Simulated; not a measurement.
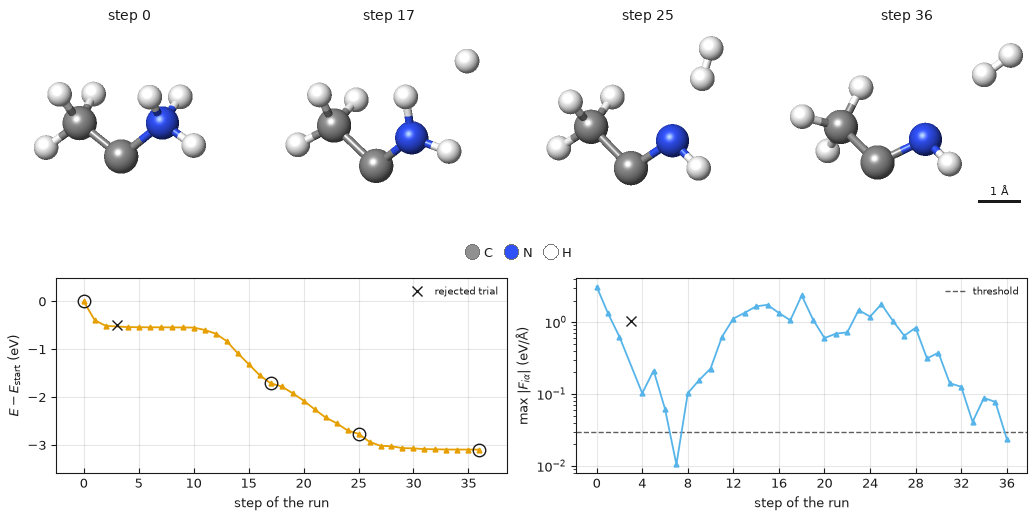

Frames of a relaxation of C₂H₆N (charge −1), marked on the history of the run. The picture is a ball-and-stick view, seen at a tilt.

Computed with an electronic-structure code, RKS PBE-D4/def2-SVPD. Set-up: force threshold 0.03 eV/Å; at most 250 steps.

Q: What happens along the run?

A: The atom that moves furthest after the best rigid fit is an H atom (1.78 Å). By element the largest moves are H 1.78 Å, C 0.64 Å, N 0.53 Å. Near-neighbour distances that change, for instance: H–N 1.020 → 2.925 Å, H–N 1.020 → 2.141 Å, H–H 1.593 → 0.801 Å, C–C 1.402 → 1.532 Å. New bonds form: H–H (1.59 → 0.80 Å). Bonds break: H–N (1.02 → 2.14 Å), H–N (1.02 → 2.92 Å). Bond angles that change, for instance: H–C–H 102.7° → 109.0°, C–C–H 114.8° → 109.8°, H–C–H 105.9° → 109.0°. Among other motions, groups turn about C–C by about 60°. Over 35 accepted moves (36 points after the start) the energy falls by 3.096 eV. Largest force component: 3.1 eV/Å at the start, 0.024 eV/Å at the end. The line search rejected the trial step at point 3 of the run, counted from 0. The forces were under the threshold at step 7 (counted from 0), but the run went on from there. Cost: 62 s on 2 threads of Arm Neoverse V1, on a shared host. From step 0 to 17: an H atom moves most (1.14 Å), energy −1.710 eV. From step 17 to 25: an H atom moves most (1.34 Å), energy −1.056 eV. From step 25 to 36: H atoms move most (0.88 Å), energy −0.330 eV.
